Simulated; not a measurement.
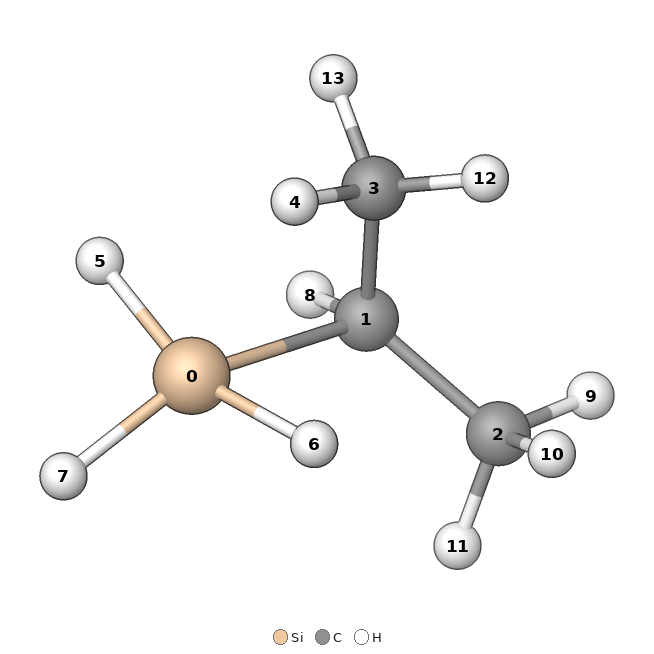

The structure as it stands in the input. Atoms are numbered from 0, in the order of the input.

Input:

```yaml
crystal:
  periodic: [false, false, false]
  atoms:
    - {symbol: Si, position_ang: [0.666185, -0.799986, 1.213635]}
    - {symbol: C, position_ang: [-0.621182, -0.092603, -0.278152]}
    - {symbol: C, position_ang: [-0.131163, -0.240588, -1.703571]}
    - {symbol: C, position_ang: [-0.332295, 1.140979, 0.502853]}
    - {symbol: H, position_ang: [0.433350, 0.997872, 1.317290]}
    - {symbol: H, position_ang: [-0.499432, -0.753310, 2.078721]}
    - {symbol: H, position_ang: [1.697989, -0.381269, 0.326147]}
    - {symbol: H, position_ang: [1.382781, -1.899930, 1.892607]}
    - {symbol: H, position_ang: [-1.594773, -0.550154, -0.101903]}
    - {symbol: H, position_ang: [-0.815916, 0.198336, -2.446229]}
    - {symbol: H, position_ang: [0.840821, 0.239799, -1.833917]}
    - {symbol: H, position_ang: [-0.011623, -1.295807, -1.971054]}
    - {symbol: H, position_ang: [0.160590, 1.924442, -0.078564]}
    - {symbol: H, position_ang: [-1.175532, 1.512218, 1.082238]}
basis:
  gaussian: {orbitals: def2-TZVP}
hamiltonian: {xc: pbe0, dispersion: d4}
relax: {f_tol: 0.005, max_steps: 200}
```

Command:

```sh
dft run in.yaml --threads 4 --pin off --events-out ev --progress --plain --max-ram 9574MiB
```

Result (its end):

```
mean field -11145.79784324 eV, -409.6005158459 hartree, gradient 8.6e-6 eV, S^2 0.000000; 1 other end points of the search recorded, 0 dependent functions left out
the calculation of the forces begins
reference -11145.79787862 eV, -409.6005171460 hartree; 21, 21 occupied and 169, 169 virtual orbitals, 1248 factors
Total energy: -11146.02666009 eV, -409.6089247101 hartree
Atom 0 at     0.594851    -1.040200     1.171852 Å, force     0.000741     0.001105    -0.000424 eV/Å
Atom 1 at    -0.441666    -0.082473    -0.075704 Å, force    -0.001331    -0.000731    -0.001180 eV/Å
Atom 2 at     0.093945    -0.269550    -1.492500 Å, force     0.000954    -0.001071     0.001356 eV/Å
Atom 3 at    -0.525975     1.394667     0.298292 Å, force     0.001310     0.004629     0.000880 eV/Å
Atom 4 at     0.463680     1.862149     0.283138 Å, force    -0.003754    -0.002282     0.000509 eV/Å
Atom 5 at     0.043840    -0.886725     2.547014 Å, force     0.000011    -0.001594    -0.001085 eV/Å
Atom 6 at     1.994153    -0.527048     1.167162 Å, force    -0.000870     0.000095     0.000370 eV/Å
Atom 7 at     0.626049    -2.489920     0.831854 Å, force     0.000202     0.001073     0.001069 eV/Å
Atom 8 at    -1.451039    -0.511676    -0.026041 Å, force     0.000584    -0.000445     0.000220 eV/Å
Atom 9 at    -0.528496     0.262725    -2.219023 Å, force    -0.001610     0.001460    -0.000363 eV/Å
Atom 10 at     1.110424     0.125582    -1.584460 Å, force     0.000841     0.000207    -0.000408 eV/Å
Atom 11 at     0.120726    -1.321875    -1.786089 Å, force    -0.000175    -0.001628    -0.000665 eV/Å
Atom 12 at    -1.154629     1.941954    -0.411800 Å, force     0.002322    -0.001561     0.002358 eV/Å
Atom 13 at    -0.946063     1.542387     1.296406 Å, force     0.000776     0.000743    -0.002636 eV/Å
Dipole moment:    -0.115733     0.086440    -0.120288 e Å
```

Cost: a run of the PBE0-D4/def2-TZVP calculation behind this (14 atoms in its input) took 50 s of wall time on 4 threads of Arm Neoverse V2. The host was shared, and the program was a development build.
